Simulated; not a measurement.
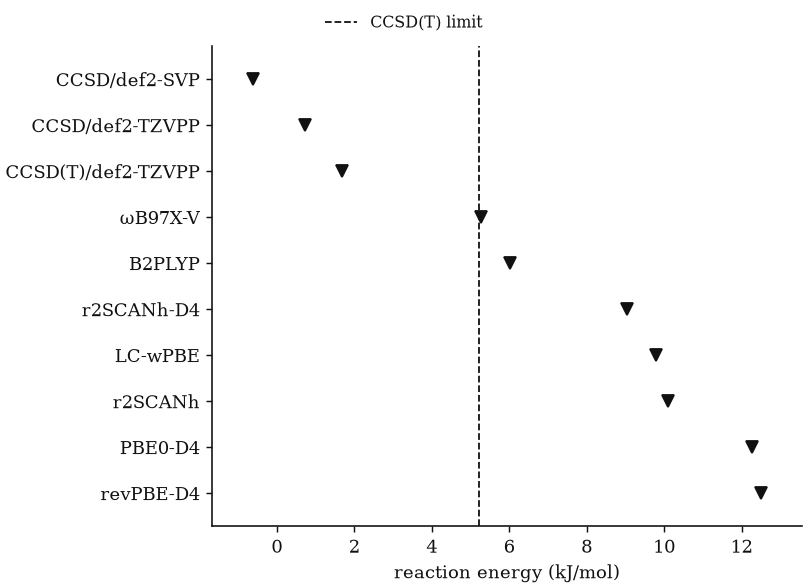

Electronic reaction energy of CH₇PSSi (C[SiH2]SP) + CH₇NSi (CN[SiH3]) → C₂H₁₁NSi₂ (C[SiH2]N(C)[SiH3]) + PH₃S (PS) (SMILES in brackets) at several levels (functionals in def2-TZVPP unless a basis is named), isolated molecules at PBE0-D4 triple-zeta geometries, minima by their frequencies, no zero-point or thermal terms. The line is frozen-core CCSD(T) at the basis limit (MP2 extrapolated from triple and quadruple zeta, plus CCSD(T) less MP2 in a smaller set). B2PLYP holds a correlation term that converges slowly with the basis, so part of the distance to the limit is basis error. No dispersion term is added to B2PLYP, LC-wPBE and r2SCANh. The distance of CCSD/def2-SVP, CCSD/def2-TZVPP and CCSD(T)/def2-TZVPP to the limit includes basis error.

Which level comes closest to the line (CCSD(T) limit), and which misses most?

Closest ωB97X-V (5.3 kJ/mol), against 5.2 kJ/mol; farthest revPBE-D4 (12.5 kJ/mol).

What range do the values span, the line included?

From −0.6 kJ/mol (CCSD/def2-SVP) to 12.5 kJ/mol (revPBE-D4).

Note: one conformer of each flexible molecule.
